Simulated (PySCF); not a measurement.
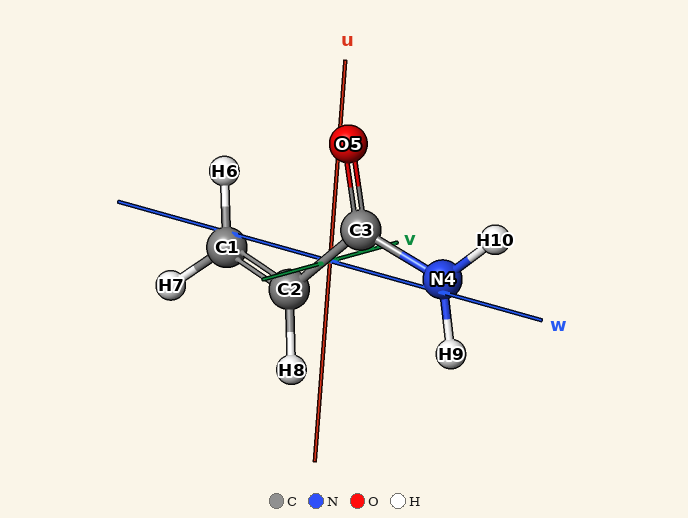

The lines u, v and w are the principal axes of the static dipole polarisability. Geometry: a frame of a GFN2-xTB molecular-dynamics simulation, not a minimum. Level of theory: PBE0/def2-SVPD (PySCF 2.14.0).

Along which axis is the molecule most polarisable, and along which least?

Most along w (close to the long direction C1···N4), least along v.

Give the three principal values.

u 48.5, v 33.4, w 65.6 bohr³; mean 49.1, anisotropy 27.9 bohr³.

The TDDFT PBE0/def2-SVPD run behind this (10 atoms in its input) took 8.3 s on one thread of Arm Neoverse V1, with a peak memory of 0.58 GiB. The host was shared with other jobs.
